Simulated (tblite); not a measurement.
**Geometry relaxation of C6H10OSSi (part 1 of 2)**

C6H10OSSi, computed with GFN2-xTB geometry optimisation, gas phase (tblite 0.8.0).

It belongs to a series of runs on one base structure; here: H on C replaced by CH2OH.

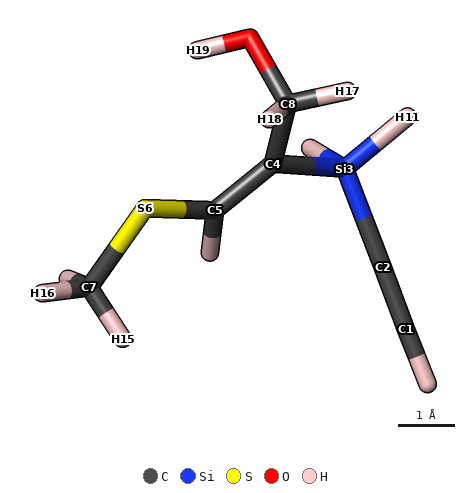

Fig. 1: The starting structure (stick view, seen at a tilt; atoms are numbered from 1 in the order of the input).

Key numbers

| quantity | value |
| --- | --- |
| outcome | converged |
| total energy | −731.1184 eV |
| hardware | 1 CPU thread, shared host |
| wall time | 1.1 s |
| peak memory | 0.18 GiB |

The input
```
{"job": {"kind": "relax", "xc": "GFN2-xTB", "basis": "xTB"}, "charge": 0, "multiplicity": 1}
C     -3.237500     1.830900    -1.188300
C     -2.723700     0.769900    -1.045300
Si    -1.880900    -0.908500    -0.790900
C     -0.273900    -0.685100     0.135400
C      0.655200     0.181500    -0.282300
S      2.179300     0.420500     0.491700
C      2.878100     1.747900    -0.528200
C     -0.162900    -1.541500     1.380200
O      0.489400    -2.761200     1.029600
H     -3.721500     2.779700    -1.316200
H     -2.806200    -1.809000    -0.051600
H     -1.597100    -1.502000    -2.120400
H      0.469900     0.771400    -1.179000
H      2.988800     1.413200    -1.564000
H      2.232400     2.638400    -0.489100
H      3.862100     2.017100    -0.129400
H     -1.143100    -1.788200     1.813600
H      0.396800    -1.066500     2.177500
H      1.385100    -2.499200     0.765300
```

The first line tells a small driver script what to run in tblite; the rest is the geometry in Å.

Command:
```bash
OMP_NUM_THREADS=1 python <driver script> task.json out
```

Log
```
step      E/eV     max force
  0    -730.82883    2.469
  1    -730.77496    5.702
  2    -730.92902    0.709
  3    -730.95226    0.434
  4    -730.97255    0.522
  5    -730.98067    0.200
  6    -730.98686    0.193
  7    -730.99133    0.220
  8    -730.99411    0.134
  9    -730.99629    0.129
 10    -730.99836    0.124
 11    -731.00018    0.112
 12    -731.00187    0.118
 13    -731.00356    0.136
 14    -731.00530    0.113
 15    -731.00695    0.120
 16    -731.00837    0.111
 17    -731.00958    0.092
 18    -731.01063    0.072
 19    -731.01135    0.068
 20    -731.01175    0.048
 21    -731.01199    0.038
 22    -731.01220    0.034
 23    -731.01241    0.042
 24    -731.01260    0.031
 25    -731.01273    0.026
 26    -731.01282    0.025
 27    -731.01291    0.025
 28    -731.01300    0.022
 29    -731.01307    0.020
 30    -731.01311    0.014
 31    -731.01315    0.016
 32    -731.01320    0.022
 33    -731.01325    0.028
 34    -731.01332    0.029
 35    -731.01338    0.023
 36    -731.01345    0.025
 37    -731.01353    0.021
 38    -731.01361    0.026
 39    -731.01367    0.020
 40    -731.01371    0.016
 41    -731.01374    0.014
 42    -731.01380    0.025
 43    -731.01386    0.034
 44    -731.01394    0.029
 45    -731.01400    0.022
 46    -731.01408    0.021
 47    -731.01418    0.034
 48    -731.01431    0.043
 49    -731.01443    0.034
 50    -731.01453    0.031
 51    -731.01461    0.026
 52    -731.01472    0.033
 53    -731.01484    0.036
 54    -731.01495    0.038
 55    -731.01507    0.041
 56    -731.01521    0.038
 57    -731.01544    0.053
 58    -731.01577    0.062
 59    -731.01616    0.052
 60    -731.01658    0.066
 61    -731.01710    0.068
 62    -731.01793    0.112
 63    -731.01925    0.157
 64    -731.02082    0.148
 65    -731.01696    0.351
 66    -731.02255    0.096
 67    -731.02312    0.063
 68    -731.02394    0.065
 69    -731.02493    0.130
 70    -731.02605    0.108
 71    -731.02802    0.083
 72    -731.02928    0.101
 73    -731.03072    0.130
 74    -731.03001    0.178
 75    -731.03276    0.100
 76    -731.03362    0.065
 77    -731.03469    0.084
 78    -731.03512    0.115
 79    -731.03592    0.076
 80    -731.03826    0.085
 81    -731.04000    0.107
 82    -731.04093    0.106
 83    -731.04113    0.216
 84    -731.04285    0.151
 85    -731.04372    0.117
 86    -731.04522    0.088
 87    -731.04708    0.132
 88    -731.04800    0.132
 89    -731.04935    0.121
 90    -731.05098    0.119
 91    -731.05368    0.108
 92    -731.05764    0.120
 93    -731.06006    0.153
 94    -731.06286    0.137
 95    -731.06657    0.153
 96    -731.07267    0.204
 97    -731.07945    0.207
 98    -731.08249    0.178
 99    -731.08260    0.335
100    -731.08647    0.274
101    -731.08783    0.134
102    -731.08980    0.216
103    -731.09401    0.249
104    -731.09633    0.135
105    -731.09803    0.080
106    -731.09948    0.083
107    -731.10086    0.152
108    -731.10255    0.080
109    -731.10440    0.184
110    -731.10628    0.126
111    -731.10793    0.155
112    -731.10915    0.118
113    -731.11005    0.079
114    -731.11089    0.067
115    -731.11163    0.092
116    -731.11242    0.083
117    -731.11325    0.083
118    -731.11391    0.079
119    -731.11441    0.055
120    -731.11486    0.065
121    -731.11530    0.062
122    -731.11573    0.059
123    -731.11606    0.037
124    -731.11629    0.027
125    -731.11648    0.028
126    -731.11663    0.032
127    -731.11675    0.024
128    -731.11685    0.027
129    -731.11694    0.027
130    -731.11704    0.031
131    -731.11717    0.028
132    -731.11731    0.023
133    -731.11747    0.037
134    -731.11763    0.049
135    -731.11779    0.052
136    -731.11792    0.043
137    -731.11803    0.024
138    -731.11812    0.018
139    -731.11821    0.018
140    -731.11829    0.019
141    -731.11835    0.014
142    -731.11838    0.012
143    -731.11840    0.009
```

Trajectory as extended XYZ (Å, eV, eV/Å), 12 of the 144 frames kept, from step=0 to step=143
```
19
Properties=species:S:1:pos:R:3:forces:R:3 step=0 energy=-730.82883
C    -3.2375    1.8309   -1.1883   -1.0220   2.0110  -0.2660
C    -2.7237    0.7699   -1.0453    1.1410  -2.1620   0.3460
Si   -1.8809   -0.9085   -0.7909   -0.9000   0.1740  -0.6100
C    -0.2739   -0.6851    0.1354   -0.4360   0.3660   0.5720
C     0.6552    0.1815   -0.2823   -0.7900  -0.3350  -0.2360
S     2.1793    0.4205    0.4917    0.7280   0.2140   0.2910
C     2.8781    1.7479   -0.5282    0.0600   0.5190  -0.2280
C    -0.1629   -1.5415    1.3802    0.2810  -0.3150  -0.3870
O     0.4894   -2.7612    1.0296    0.0610   0.2770   0.1680
H    -3.7215    2.7797   -1.3162    0.3220  -0.5990   0.0670
H    -2.8062   -1.8090   -0.0516    0.2230   0.3230  -0.1370
H    -1.5971   -1.5020   -2.1204   -0.0670   0.1670   0.1260
H     0.4699    0.7714   -1.1790    0.2390  -0.1440   0.2420
H     2.9888    1.4132   -1.5640   -0.0550   0.0050   0.2380
H     2.2324    2.6384   -0.4891    0.1590  -0.3810   0.0160
H     3.8621    2.0171   -0.1294   -0.2900  -0.2140  -0.0220
H    -1.1431   -1.7882    1.8136    0.1920  -0.1060  -0.4030
H     0.3968   -1.0665    2.1775    0.3850   0.4670   0.2030
H     1.3851   -2.4992    0.7653   -0.2310  -0.2670   0.0210
19
Properties=species:S:1:pos:R:3:forces:R:3 step=13 energy=-731.00356
C    -3.2370    1.8142   -1.1905    0.0150  -0.0020  -0.0080
C    -2.7065    0.7438   -1.0557   -0.0070   0.0270  -0.0120
Si   -1.9165   -0.9150   -0.8315    0.0480   0.0050   0.0190
C    -0.3322   -0.6524    0.1684    0.0060  -0.0030   0.0030
C     0.6238    0.1754   -0.2528    0.0000  -0.0750  -0.0390
S     2.1963    0.4163    0.5143   -0.1310  -0.0350  -0.0070
C     2.8608    1.7445   -0.5296    0.0140   0.0280  -0.0030
C    -0.1311   -1.5241    1.3832    0.0170   0.0210  -0.0360
O     0.5027   -2.7434    1.0513    0.0220   0.0310   0.0590
H    -3.6964    2.7526   -1.3105   -0.0140   0.0320  -0.0040
H    -2.8272   -1.7665   -0.0648   -0.0160  -0.0140  -0.0150
H    -1.6133   -1.4655   -2.1581   -0.0020  -0.0050  -0.0210
H     0.5069    0.7639   -1.1519   -0.0070  -0.0050   0.0690
H     2.9682    1.4024   -1.5549   -0.0260  -0.0560   0.0000
H     2.2137    2.6151   -0.4839   -0.0460  -0.0050   0.0300
H     3.8353    1.9898   -0.1218    0.0400   0.0140   0.0090
H    -1.0926   -1.8165    1.8137    0.0350   0.0510  -0.0050
H     0.4417   -0.9737    2.1459    0.0670  -0.0500  -0.0300
H     1.3937   -2.5517    0.7380   -0.0140   0.0410  -0.0110
19
Properties=species:S:1:pos:R:3:forces:R:3 step=26 energy=-731.01282
C    -3.2290    1.8229   -1.1989    0.0010   0.0130  -0.0010
C    -2.6984    0.7523   -1.0654    0.0070  -0.0110   0.0070
Si   -1.9184   -0.9145   -0.8408   -0.0140   0.0030  -0.0020
C    -0.3356   -0.6674    0.1613   -0.0070   0.0070   0.0050
C     0.6153    0.1649   -0.2575    0.0050  -0.0120  -0.0200
S     2.1709    0.4053    0.5333   -0.0040   0.0160  -0.0010
C     2.8406    1.7289   -0.5141   -0.0040  -0.0030   0.0020
C    -0.1054   -1.5148    1.3849   -0.0060  -0.0020   0.0150
O     0.5261   -2.7388    1.0741   -0.0020  -0.0060  -0.0140
H    -3.6914    2.7618   -1.3148    0.0130  -0.0060  -0.0050
H    -2.8435   -1.7660   -0.0911    0.0000  -0.0070   0.0010
H    -1.6183   -1.4557   -2.1738    0.0060   0.0010   0.0060
H     0.4961    0.7653   -1.1456    0.0080   0.0120  -0.0100
H     2.9358    1.3699   -1.5351    0.0000   0.0070  -0.0030
H     2.1878    2.5959   -0.4674   -0.0040  -0.0010   0.0020
H     3.8189    1.9784   -0.1161    0.0000  -0.0020   0.0020
H    -1.0546   -1.7873    1.8496   -0.0130  -0.0110   0.0180
H     0.4966   -0.9511    2.1143    0.0100   0.0070   0.0070
H     1.3967   -2.5407    0.7117    0.0030  -0.0050  -0.0080
19
Properties=species:S:1:pos:R:3:forces:R:3 step=39 energy=-731.01367
C    -3.2131    1.8253   -1.2026    0.0050  -0.0060  -0.0010
C    -2.6992    0.7477   -1.0587    0.0010   0.0060  -0.0010
Si   -1.9237   -0.9209   -0.8336    0.0060   0.0070   0.0010
C    -0.3419   -0.6656    0.1684    0.0040   0.0050  -0.0020
C     0.6095    0.1622   -0.2589    0.0080  -0.0030  -0.0050
S     2.1633    0.4110    0.5336   -0.0030  -0.0130   0.0150
C     2.8335    1.7335   -0.5130    0.0000   0.0030  -0.0020
C    -0.1037   -1.5137    1.3903    0.0000   0.0020  -0.0040
O     0.5190   -2.7388    1.0631   -0.0030   0.0010   0.0070
H    -3.6635    2.7685   -1.3279    0.0070   0.0010   0.0000
H    -2.8483   -1.7796   -0.0917    0.0060   0.0010   0.0000
H    -1.6105   -1.4530   -2.1672   -0.0050  -0.0090  -0.0010
H     0.4954    0.7555   -1.1528   -0.0160   0.0060   0.0050
H     2.9283    1.3765   -1.5346    0.0010   0.0030  -0.0070
H     2.1825    2.6016   -0.4648   -0.0040   0.0050   0.0010
H     3.8122    1.9791   -0.1134    0.0010   0.0070  -0.0040
H    -1.0480   -1.7842    1.8672    0.0030  -0.0040   0.0020
H     0.5120   -0.9555    2.1130   -0.0040   0.0000   0.0020
H     1.3862   -2.5404    0.6922   -0.0050  -0.0110  -0.0060
19
Properties=species:S:1:pos:R:3:forces:R:3 step=52 energy=-731.01472
C    -3.1740    1.8296   -1.2148    0.0010   0.0080  -0.0020
C    -2.6869    0.7414   -1.0590    0.0120  -0.0110  -0.0050
Si   -1.9232   -0.9317   -0.8254    0.0010  -0.0030   0.0000
C    -0.3421   -0.6697    0.1766   -0.0010   0.0060   0.0020
C     0.6024    0.1655   -0.2522    0.0120  -0.0070   0.0010
S     2.1606    0.4169    0.5311    0.0060   0.0280  -0.0170
C     2.8193    1.7495   -0.5146   -0.0110  -0.0140   0.0110
C    -0.0994   -1.5180    1.3974   -0.0010   0.0010  -0.0060
O     0.5011   -2.7530    1.0672   -0.0080  -0.0060  -0.0140
H    -3.6014    2.7823   -1.3494    0.0000  -0.0080   0.0020
H    -2.8421   -1.7935   -0.0799   -0.0040   0.0150   0.0000
H    -1.6143   -1.4725   -2.1576   -0.0010   0.0010   0.0130
H     0.4767    0.7632   -1.1421    0.0000  -0.0040   0.0110
H     2.9102    1.3977   -1.5389   -0.0100   0.0110   0.0160
H     2.1635    2.6141   -0.4566    0.0100  -0.0140  -0.0060
H     3.7998    1.9984   -0.1203   -0.0170  -0.0020  -0.0040
H    -1.0409   -1.7758    1.8874    0.0030   0.0080  -0.0040
H     0.5317   -0.9659    2.1122    0.0040  -0.0060  -0.0120
H     1.3492   -2.5691    0.6477    0.0030  -0.0040   0.0130
19
Properties=species:S:1:pos:R:3:forces:R:3 step=65 energy=-731.01696
C    -2.8531    1.8498   -1.3253    0.0680  -0.2600   0.0460
C    -2.5040    0.7117   -1.1319   -0.1430   0.3110  -0.0780
Si   -1.9041   -1.0061   -0.7624   -0.0280   0.1030   0.0150
C    -0.3237   -0.6866    0.2243    0.0740  -0.0130   0.0400
C     0.5707    0.2059   -0.1923   -0.0020  -0.0090   0.0010
S     2.1432    0.5121    0.5445   -0.0820   0.0500  -0.0570
C     2.6708    1.8906   -0.5177    0.0000  -0.0280   0.0270
C    -0.0486   -1.5763    1.4019    0.0940  -0.1750   0.0750
O     0.2636   -2.8972    0.9767    0.1430   0.1790   0.0130
H    -3.1648    2.8449   -1.4924    0.0310  -0.1260  -0.0010
H    -2.8777   -1.7209    0.0683    0.0250   0.0350  -0.0520
H    -1.6209   -1.6956   -2.0316   -0.0180   0.0150   0.0550
H     0.3758    0.8342   -1.0497    0.0450  -0.0300   0.0350
H     2.7021    1.5518   -1.5510    0.0000   0.0540   0.0400
H     1.9757    2.7194   -0.3961    0.0870  -0.0400  -0.0290
H     3.6662    2.1757   -0.1891   -0.0520   0.0220  -0.0140
H    -0.9506   -1.6668    2.0246    0.2030  -0.0530  -0.1130
H     0.7704   -1.1654    2.0242   -0.1610  -0.0810  -0.1600
H     1.0992   -2.8719    0.4837   -0.2860   0.0470   0.1560
```

Hardware used: one thread of Arm Neoverse V2. The machine was shared with other jobs.
